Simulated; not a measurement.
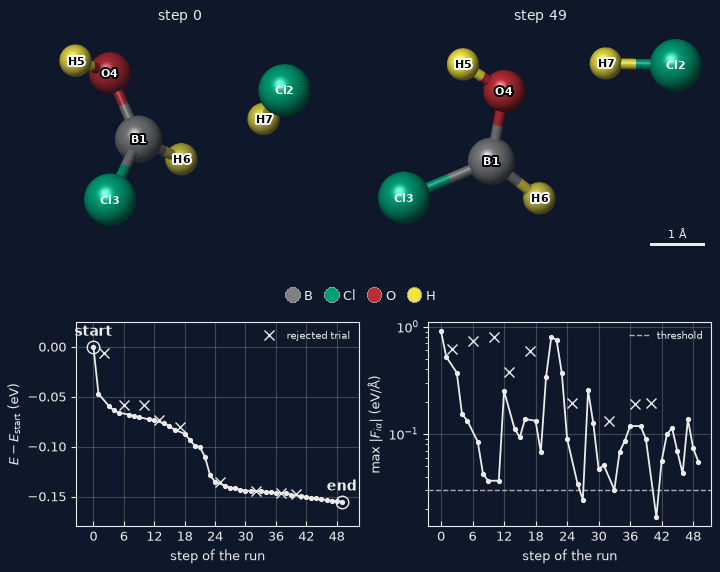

First and last geometry of a relaxation of BH3OCl2, with the history of the run. The picture is a ball-and-stick view, seen face on.

The run was meant to prepare an end point of a later path (reaction) calculation, from a guessed geometry; whether the relaxed structure still is that end point isn't judged here.

The calculation used RKS B3LYP-D4/def2-SVP. Set-up: no spin polarisation; force threshold 0.03 eV/Å; at most 50 steps.

> Did the run converge, and what did it change?

The relaxation stopped without meeting its thresholds, so the last structure isn't shown to be converged. It used up its limit of 50 steps. The energy falls by 0.155 eV in 40 accepted moves (49 points after the start). Largest force component: 0.9 eV/Å at the start, 0.055 eV/Å at the end. The line search rejected the trial steps at points 2, 6, 10, 13, 17, 25, 32, 37 and more of the run, counted from 0. The forces were under the threshold at step 27 (counted from 0), but the run went on from there. Cl3 moves most after the best rigid fit: 1.53 Å. Largest moves by element: Cl 1.53 Å, H 1.16 Å, O 0.88 Å, B 0.44 Å. Some distances before and after: Cl2–H7 1.333 → 1.298 Å, B1–O4 1.339 → 1.350 Å.

Time and hardware: the B3LYP-D4/def2-SVP relaxation behind this (7 atoms in its input) lasted 1.9 min of wall time on one thread of Arm Neoverse V2, with a peak memory of 0.15 GiB. Command: `dft run input.yaml --threads 1 --pin off --max-ram 2048MiB --backend cpu --events-out ev --progress --plain --runs-dir out`. The host was shared with other jobs. The program was a development build.
